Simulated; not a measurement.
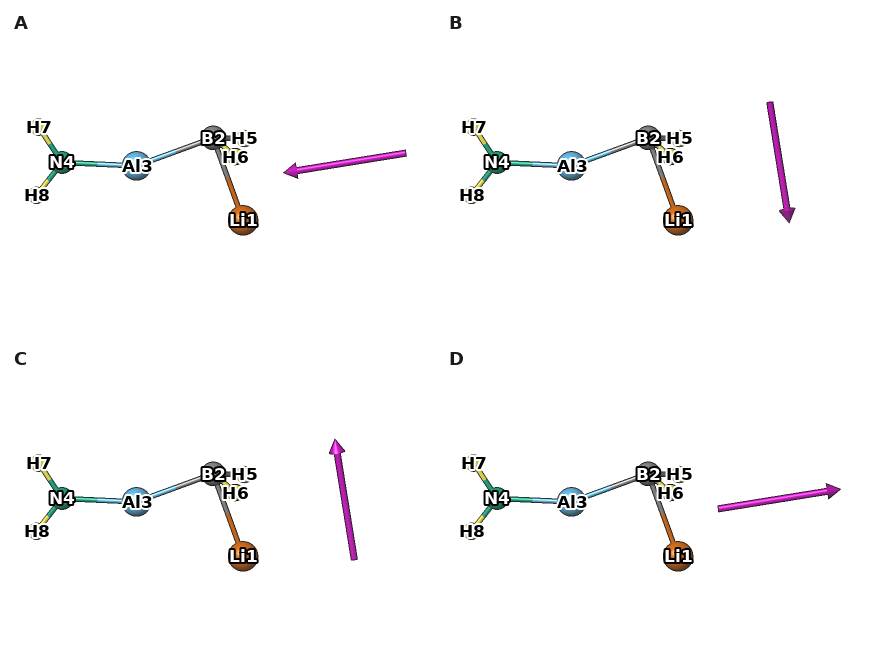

The same molecule four times, each with an arrow. The geometry was computed by an optimisation with PBE-D4/def2-SVP. No frequency run is at hand to confirm it as a minimum. Level of theory: RKS PBE-D4/def2-SVP.

Which arrow points along the dipole moment, from the negative to the positive end?

Answer. B. The dipole moment is 3.92 D; it points from the side of H7 to the side of Li1 (the outermost atoms at the two ends).

The run behind this (8 atoms in its input) took 25 s on 2 threads of Arm Neoverse V2. The host was shared, and the program was a development build.
